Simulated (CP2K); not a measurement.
**PM3 run of CH4BBrSi (SMILES BrC1B[SiH2]1)**

What is the vertical ionisation energy of CH4BBrSi at PM3? 

Program for the calculation: CP2K 2026.2.

## (1) The structure to begin with

The species is CH4BBrSi (8 atoms), meant as a singlet with charge 0. As SMILES, `BrC1B[SiH2]1`. Geometry: a rough force-field guess.

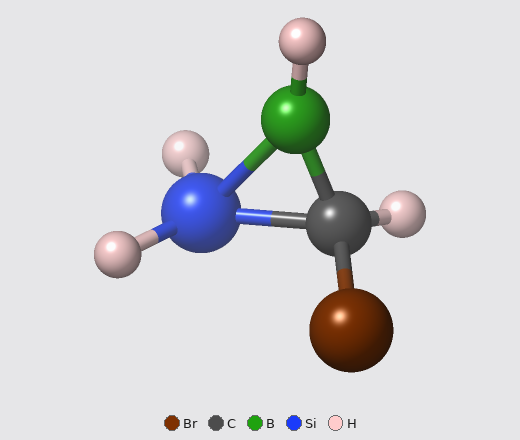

Viewed from a chosen angle; bromine brown, carbon dark grey, boron green, silicon blue, hydrogen pink.

## (2) The energy at PM3

Contents of job.inp:

```
&GLOBAL
    PROJECT job
    RUN_TYPE ENERGY
    PRINT_LEVEL MEDIUM
&END

&FORCE_EVAL
    METHOD Quickstep
    &DFT
        &QS
            METHOD PM3
            EPS_DEFAULT 1.0E-10
            &SE
                &COULOMB
                    CUTOFF [angstrom] 50
                    RC_RANGE [angstrom] 0
                &END
                &EXCHANGE
                    CUTOFF [angstrom] 50
                    RC_RANGE [angstrom] 0
                &END
            &END
        &END
        &POISSON
            PERIODIC NONE
            POISSON_SOLVER ANALYTIC
        &END
        &SCF
            SCF_GUESS ATOMIC
            EPS_SCF 1.0E-07
            MAX_SCF 30
            &OT
                MINIMIZER DIIS
                PRECONDITIONER FULL_ALL
            &END
            &OUTER_SCF
                EPS_SCF 1.0E-07
                MAX_SCF 8
            &END
        &END
        &PRINT
            &MOMENTS
                PERIODIC F
                REFERENCE COM
                MAX_MOMENT 1
            &END
            &MO_CUBES
                NLUMO 1
                NHOMO -1
                WRITE_CUBE F
            &END
            &HIRSHFELD OFF
            &END
        &END
    &END
    &SUBSYS
        &CELL
            ABC 13.2 13.1 13.3
            PERIODIC NONE
        &END
        &COORD
            Br    -1.508300     1.349500    -1.194500
            C     -0.865900    -0.092900    -0.181500
            B     -0.067400     0.386200     1.059600
            Si     0.906000    -0.458800    -0.572500
            H     -1.524800    -0.964700    -0.008200
            H      0.030400     0.887700     2.145800
            H      1.697300     0.574300    -1.176900
            H      1.424700    -1.738400    -0.127600
        &END
        &TOPOLOGY
            &CENTER_COORDINATES
            &END
        &END
    &END
&END
```

Launch:

```bash
$ OMP_NUM_THREADS=1 cp2k.psmp job.inp > job.out
```

The log of the run:

```text
CP2K| version string:                                       CP2K version 2026.2
[...]
 GLOBAL| Method name                                                        CP2K
[...]
 GLOBAL| Run type                                                         ENERGY
[...]
                             - Atoms:                                          8
[...]
                             - Spherical basis functions:                     20
[...]
 Number of electrons:                                                         22
[...]
     1 OT DIIS     0.15E+00    0.0     0.43299183       -20.9648481432 -2.10E+01
[...]
    16 OT DIIS     0.15E+00    0.0     0.00000004       -24.3193621869 -5.29E-13
  *** SCF run converged in    16 steps ***
  Core-core repulsion energy [eV]:                           1019.84331797132529
  Core Hamiltonian energy [eV]:                             -1050.96306166947056
  Two-electron integral energy [eV]:                        -1261.28751183400072
  Electronic energy [eV]:                                   -1681.60681758647092
  Total energy [eV]:                                         -661.76349961514575
  Atomic reference energy [eV]:                               664.15336112728460
  Heat of formation [kcal/mol]:                                55.11152007876667
[...]
 SE_DIPOLE| Moment [Debye]         -1.07961389       1.33957048       0.50526705
 SE_DIPOLE| Derivative [a.u.]       0.00000000       0.00000000       0.00000000
 *** WARNING in qs_scf_post_se.F:140 :: Printing of MO cube files not ***
 *** implemented for Semi-Empirical method.                           ***
 ENERGY| Total FORCE_EVAL ( QS ) energy [hartree]            -24.319362186929013
[...]
```

It took 1.1 s on 1 thread of AMD EPYC 9R45 (Zen 5), shared host; peak memory 0.19 GiB.

## (3) The doublet cation, same level

Contents of job.inp:

```
&GLOBAL
  PROJECT_NAME job
  RUN_TYPE ENERGY
  PRINT_LEVEL MEDIUM
&END GLOBAL
&FORCE_EVAL
  METHOD QUICKSTEP
  &DFT
    CHARGE 1
    MULTIPLICITY 2
    UKS T
    &QS
      METHOD PM3
      EPS_DEFAULT 1.0E-10
      &SE
        &COULOMB
          CUTOFF [angstrom] 50
          RC_RANGE [angstrom] 0
        &END COULOMB
        &EXCHANGE
          CUTOFF [angstrom] 50
          RC_RANGE [angstrom] 0
        &END EXCHANGE
      &END SE
    &END QS
    &POISSON
      PERIODIC NONE
      POISSON_SOLVER ANALYTIC
    &END POISSON
    &SCF
      SCF_GUESS ATOMIC
      EPS_SCF 1.0E-07
      MAX_SCF 30
      &OT
        MINIMIZER CG
        PRECONDITIONER FULL_ALL
      &END OT
      &OUTER_SCF
        EPS_SCF 1.0E-07
        MAX_SCF 8
      &END OUTER_SCF
    &END SCF
    &PRINT
      &MOMENTS
        PERIODIC F
        REFERENCE COM
        MAX_MOMENT 1
      &END MOMENTS
      &MO_CUBES
        NLUMO 3
        NHOMO -1
        WRITE_CUBE F
      &END MO_CUBES
      &HIRSHFELD OFF
      &END HIRSHFELD
    &END PRINT
  &END DFT
  &SUBSYS
    &CELL
      ABC 13.2 13.1 13.3
      PERIODIC NONE
    &END CELL
    &COORD
      Br    -1.508300     1.349500    -1.194500
      C     -0.865900    -0.092900    -0.181500
      B     -0.067400     0.386200     1.059600
      Si     0.906000    -0.458800    -0.572500
      H     -1.524800    -0.964700    -0.008200
      H      0.030400     0.887700     2.145800
      H      1.697300     0.574300    -1.176900
      H      1.424700    -1.738400    -0.127600
    &END COORD
    &TOPOLOGY
      &CENTER_COORDINATES
      &END CENTER_COORDINATES
    &END TOPOLOGY
  &END SUBSYS
&END FORCE_EVAL
```

Launch:

```bash
$ OMP_NUM_THREADS=1 cp2k.psmp -i job.inp > job.out 2>&1
```

The log of the run:

```text
CP2K| version string:                                       CP2K version 2026.2
[...]
 GLOBAL| Method name                                                        CP2K
[...]
 GLOBAL| Run type                                                         ENERGY
[...]
                             - Atoms:                                          8
[...]
                             - Spherical basis functions:                     20
[...]
 Number of electrons:                                                         11
[...]
     1 OT CG       0.15E+00    0.0     0.19442800       -20.8480356765 -2.08E+01
[...]
     9 OT CG       0.11E+01    0.0     0.00000007       -24.0114502932 -6.57E-12
  *** SCF run converged in     9 steps ***
  Core-core repulsion energy [eV]:                           1019.84331797132529
  Core Hamiltonian energy [eV]:                             -1022.57798569956287
  Two-electron integral energy [eV]:                        -1301.30024630375465
  Electronic energy [eV]:                                   -1673.22810885144031
  Total energy [eV]:                                         -653.38479088011491
  Atomic reference energy [eV]:                               664.15336112728460
  Heat of formation [kcal/mol]:                               248.32914894109138
[...]
 SE_DIPOLE| Moment [Debye]         -5.24279920       3.62557974      -4.44419536
 SE_DIPOLE| Derivative [a.u.]       0.00000000       0.00000000       0.00000000
 *** WARNING in qs_scf_post_se.F:140 :: Printing of MO cube files not ***
 *** implemented for Semi-Empirical method.                           ***
 ENERGY| Total FORCE_EVAL ( QS ) energy [hartree]            -24.011450293171649
[...]
```

Run time: 1.5 s. Hardware: 1 thread of AMD EPYC 9R45 (Zen 5), shared host; peak memory 0.19 GiB.

## (4) What came out

At PM3:

| quantity | value |
| --- | --- |
| singlet CH4BBrSi: total energy | -24.31936 Eh |
| singlet CH4BBrSi: dipole moment | 1.79 D |
| singlet CH4BBrSi: heat of formation | 55.1 kcal/mol |
| doublet cation: total energy | -24.01145 Eh |
| doublet cation: heat of formation | 248.3 kcal/mol |
| vertical ionisation energy (to the doublet cation) | 8.379 eV |

In words: The vertical ionisation energy comes to 8.38 eV (193 kcal/mol).
